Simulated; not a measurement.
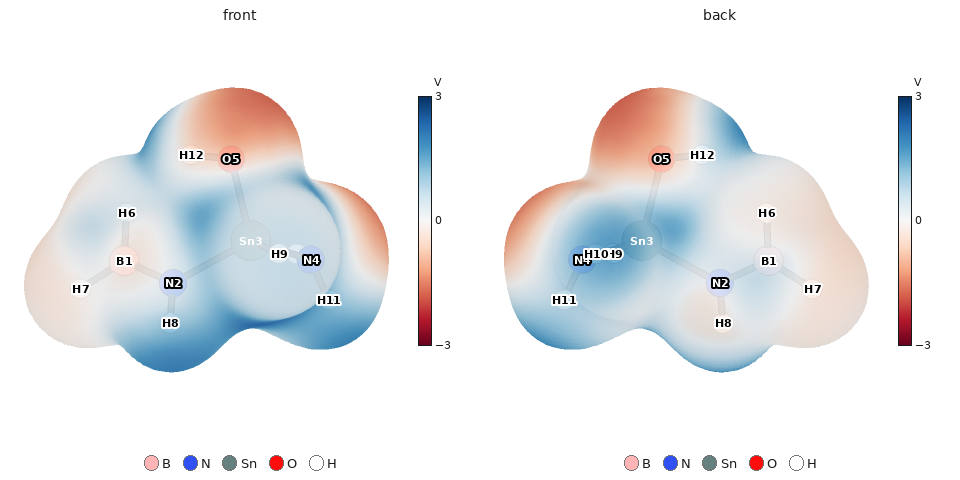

Figure 1: BH₇N₂OSn (SMILES B[NH][SnH]([NH2])[OH]). The molecular electrostatic potential painted on the density surface at 0.002 e/bohr³, seen from the front and from behind; red is negative and blue positive.

Geometry: PBE0-D4/def2-TZVP; core potentials replace the inner electrons of Sn.

Method: RKS PBE0-D4/def2-TZVPP.

```xyz
12

B    -2.0671   -0.0181   -0.1570
N    -0.9867   -0.7433    0.3300
Sn    0.9057   -0.0059    0.6048
N     2.1672   -0.3352   -0.9210
O     0.6505    1.9249    0.6525
H    -1.9169    1.1408   -0.4498
H    -3.1416   -0.5346   -0.2874
H    -1.1434   -1.7121    0.5696
H     1.5737   -0.6274    2.0396
H     1.8281   -0.0079   -1.8160
H     2.4767   -1.2922   -1.0243
H    -0.2694    2.1559    0.4930
```

### Where is the surface potential most negative and most positive?

The most negative region (about −1.7 V, or −39 kcal/mol for a unit charge) lies over O5, the most positive (about +2.2 V, or +51 kcal/mol for a unit charge) over Sn3. O5 is a likely acceptor of a hydrogen bond.

Time and hardware: a run of the PBE0-D4/def2-TZVPP single point behind this (12 atoms in its input) needed 3.1 s on 4 threads of Arm Neoverse V2. The command was `dft run in.yaml --threads 4 --pin off --events-out ev --progress --plain --max-ram 10444MiB`. The host was shared, and the program was a development build.
